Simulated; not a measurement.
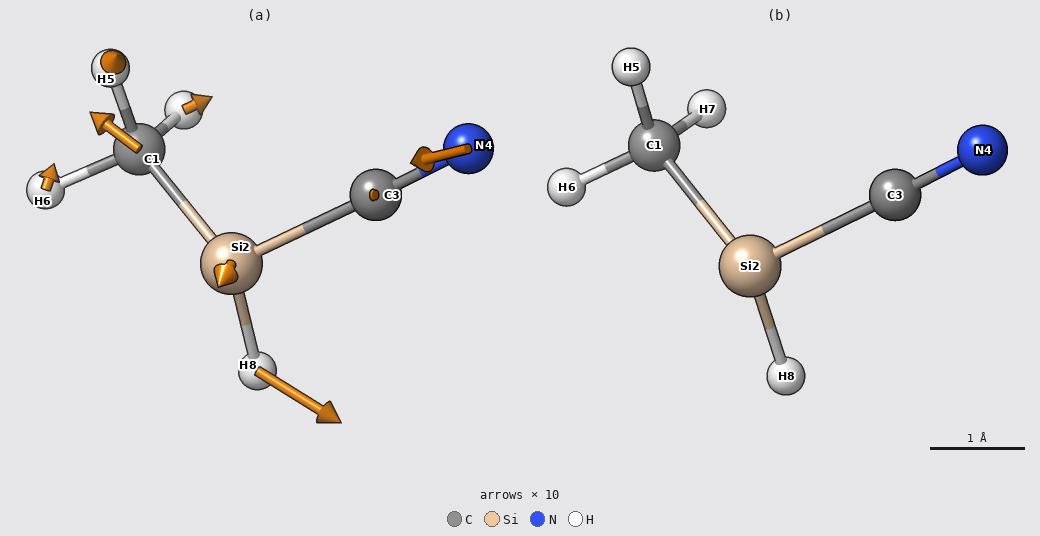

The structure of C$_{2}$H$_{4}$NSi (multiplicity 2) before (left) and after (right) a relaxation, at one scale. The orange arrows give the displacements, magnified 10 times.

A ball-and-stick model, seen at a tilt.

The run was meant to prepare an end point of a later path (hydrogen shift) calculation, from a guessed geometry; whether the relaxed structure still is that end point isn't judged here.

Computed with UKS B3LYP-D4/def2-SVP.

Input
```yaml
crystal:
  periodic: [false, false, false]
  atoms:
    - { symbol: C, position_ang: [-0.6214, 0.8675, -0.3286] }
    - { symbol: Si, position_ang: [0.06, -0.2988, 0.8447] }
    - { symbol: C, position_ang: [1.5108, -1.2026, 0.146] }
    - { symbol: "N", position_ang: [2.5457, -1.7463, -0.2689] }
    - { symbol: H, position_ang: [0.0771, 1.6313, -0.6979] }
    - { symbol: H, position_ang: [-1.49, 1.4862, 0.1208] }
    - { symbol: H, position_ang: [-1.0431, 0.4093, -1.2211] }
    - { symbol: H, position_ang: [-0.9469, -1.2036, 1.3491] }
magnetization:
  spin_polarized: true
  initial_magnetization: 1
basis:
  gaussian: { orbitals: def2-SVP }
hamiltonian:
  xc: b3lyp
  dispersion: d4
relax:
  f_tol: 0.02
  max_steps: 50
```

Command:
```bash
dft run input.yaml --threads 2 --pin off --max-ram 3072MiB --backend cpu --events-out ev --progress --plain --runs-dir out
```

**What changed between the two?**

Over 4 geometry steps the energy falls by 45.7 kJ/mol. The largest force component goes from 5.9 to 0.018 eV/Å. H8 moves most after the best rigid fit: 0.11 Å. By element the largest moves are H 0.11 Å, N 0.09 Å, C 0.07 Å, Si 0.04 Å. Near-neighbour distances that change, for instance: C1–Si2 1.789 → 1.881 Å, C3–N4 1.240 → 1.164 Å, C1–H6 1.157 → 1.101 Å, Si2–H8 1.445 → 1.490 Å. Bond angles that change, for instance: H5–C1–H6 103.6° → 108.6°, Si2–C1–H5 115.6° → 110.7°, Si2–C1–H7 114.3° → 110.2°.

Timing: the B3LYP-D4/def2-SVP relaxation behind this (8 atoms in its input) took 13 s of wall time on 2 threads of Arm Neoverse V2, with a peak memory of 0.19 GiB. The host was shared, so the time is rough. The program was a development build.
